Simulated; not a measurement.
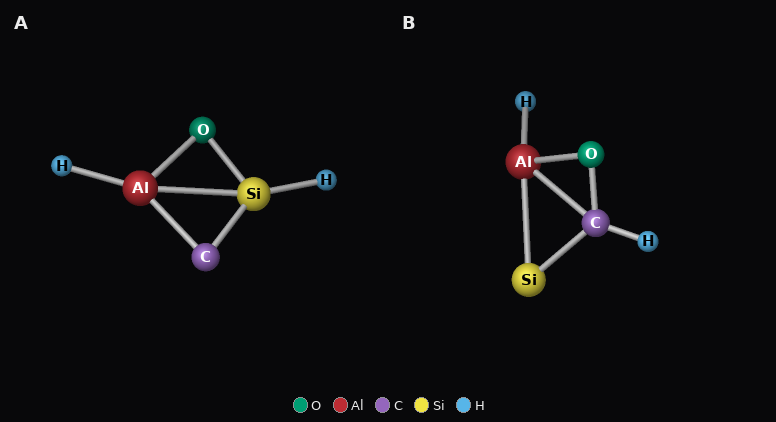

2 stationary structures of one formula. The species has charge −1 and is a spin singlet. Geometries: PBE0-D4/def2-TZVPD. Electronic energies: RHF-CCSD(T) (frozen core)/def2-TZVPPD, without zero-point energy. No frequency run is at hand to confirm each as a minimum.

Which is lowest in energy, and by how much?

B is lowest (C1); A lies 4.1 kcal/mol above it (Cs).

Give E(B) − E(A) in kcal/mol at these levels too: ωB97M-V/def2-TZVPPD; B3LYP-D4/def2-TZVPPD; PBE0-D4/def2-TZVPPD; r2SCAN-D4/def2-TZVPPD; PBE-D4/def2-TZVPPD; PBE0-D4/def2-TZVPD; RHF-CCSD(T) (frozen core)/def2-TZVPPD.

| level | E(B) − E(A) (kcal/mol) |
| --- | --- |
| ωB97M-V/def2-TZVPPD | −2.7 |
| B3LYP-D4/def2-TZVPPD | −5.8 |
| PBE0-D4/def2-TZVPPD | −8.9 |
| r2SCAN-D4/def2-TZVPPD | −5.4 |
| PBE-D4/def2-TZVPPD | −9.8 |
| PBE0-D4/def2-TZVPD | −8.9 |
| RHF-CCSD(T) (frozen core)/def2-TZVPPD | −4.1 |

Run times: 14 timed runs behind this (inputs of 6 atoms) took 3.2 to 64 s of wall time each (median 6.5 s), on 2 threads of Arm Neoverse V2. The hosts were shared, so the times are rough. The program was a development build.
